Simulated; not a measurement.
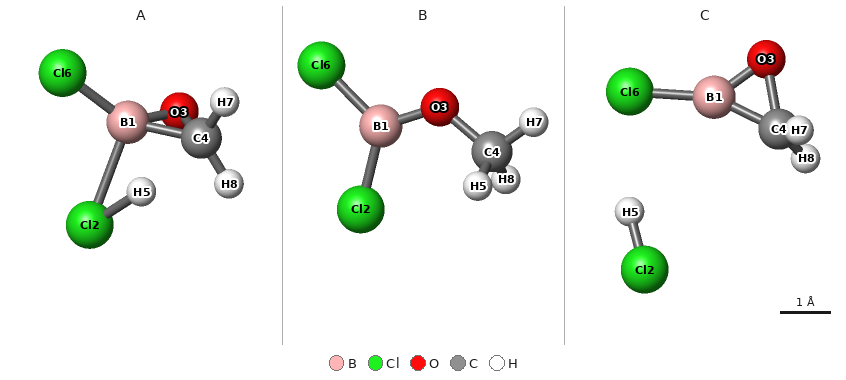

Three geometries of CH$_{3}$BCl$_{2}$O: a saddle point and the two minima that it joins, in shuffled order. The picture is a ball-and-stick view, seen face on. Sticks join atoms that are closer than about 1.2 times the sum of their covalent radii (a little more with hydrogen).

Stationary points at PBE0-D4/def2-TZVP, single-point energies with CCSD(T)/CBS, BHLYP-D4, CCSD(T), PBE-D4, PBE0-D4, BLYP-D4 (def2-TZVPP where no basis is named). The energies are electronic, without zero-point or thermal terms, and both ends are the minima reached downhill from the saddle, with any fragments still in contact. CCSD(T)/CBS stands for a frozen-core estimate: MP2 correlation extrapolated from def2-TZVPP and def2-QZVPP, CCSD(T) minus MP2 from the smaller set.

Q: Identify the saddle point and describe the reaction.

A: Frame A is the saddle point. Counted by bonded pieces, B holds CH₃BCl₂O and C holds CH₂BClO + HCl. From B over the saddle to C, bonds form: B1–C4 (2.43 → 1.59 → 1.50 Å), Cl2–H5 (3.00 → 1.46 → 1.28 Å). Bonds break: B1–Cl2 (1.76 → 2.23 → 3.91 Å), C4–H5 (1.09 → 1.64 → 3.48 Å). The saddle has one imaginary mode, 842i cm⁻¹. With CCSD(T)/CBS the barrier is 3.56 eV from B and 0.99 eV from C, and C lies 2.57 eV above B. By Pauling bond orders of the changing bonds the saddle lies closer to C, the higher end, as Hammond's postulate suggests.

```
      level  barrier from B (eV)  barrier from C (eV)  C less B (eV)
CCSD(T)/CBS                 3.56                 0.99           2.57
   BHLYP-D4                 3.85                 1.11           2.74
    CCSD(T)                 3.56                 1.02           2.54
     PBE-D4                 3.05                 0.61           2.44
    PBE0-D4                 3.32                 0.73           2.59
    BLYP-D4                 3.30                 0.88           2.43
```

Against CCSD(T)/CBS, CCSD(T) comes closest on the barrier from B (+0.01 eV) and PBE-D4 misses most (−0.51 eV).

Wall times with 8 atoms in the input, where recorded: BLYP-D4/def2-TZVPP (3 runs), 1.4 to 1.8 s each; PBE-D4/def2-TZVPP (3 runs), 1.4 to 1.7 s each; BHLYP-D4/def2-TZVPP (3 runs), 1.9 to 2.3 s each; PBE0-D4/def2-TZVPP (3 runs), 2.3 to 2.6 s each; CCSD(T)/def2-TZVPP (3 runs), 77 to 80 s each; PBE0-D4/def2-TZVP vibrational analysis (3 runs), 92 s to 1.7 min each. They ran on 4 threads of Arm Neoverse V2. Launch command: `dft run in.yaml --threads 4 --pin off --events-out ev --progress --plain --max-ram 9574MiB`. Each time covers all that its run computed. The hosts were shared with other jobs. The program was a development build.
